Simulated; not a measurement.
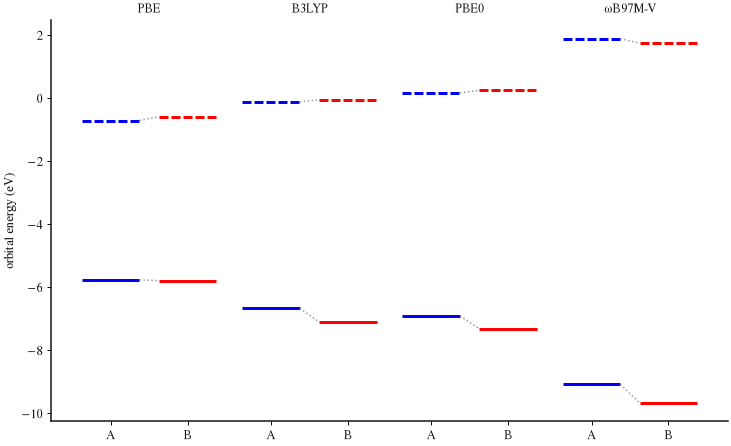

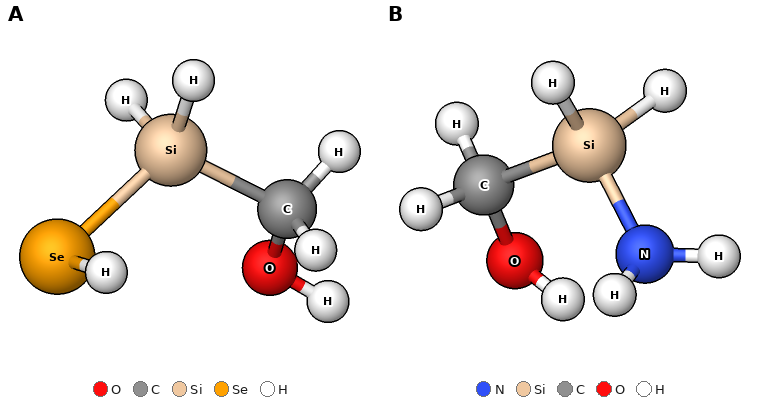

One change: A, CH₆OSeSi (SMILES OC[SiH2][SeH]), becomes B, CH₇NOSi (SMILES N[SiH2]CO). SeH on Si is replaced by NH₂. HOMO (solid) and LUMO (dashed) computed in def2-TZVPP at PBE0-D4/def2-TZVP geometries, both minima by their frequencies, gas phase. Empty levels above zero depend strongly on the basis.

What does the change do to HOMO and LUMO?

PBE: the HOMO falls by 0.02 eV, the LUMO rises by 0.12 eV, and the separation goes from 5.05 to 5.20 eV. B3LYP: the HOMO falls by 0.42 eV, the LUMO rises by 0.07 eV, and the separation goes from 6.55 to 7.04 eV. PBE0: the HOMO falls by 0.40 eV, the LUMO rises by 0.08 eV, and the separation goes from 7.08 to 7.56 eV. ωB97M-V: the HOMO falls by 0.59 eV, the LUMO falls by 0.14 eV, and the separation goes from 10.96 to 11.41 eV.

Do the functionals agree on the effect?

Not on every direction; the HOMO shift lies between −0.59 and −0.02 eV and the LUMO shift between −0.14 and 0.12 eV, while the separations themselves differ by up to 6.2 eV between functionals.

Known limits of this run: one conformer of each flexible molecule.
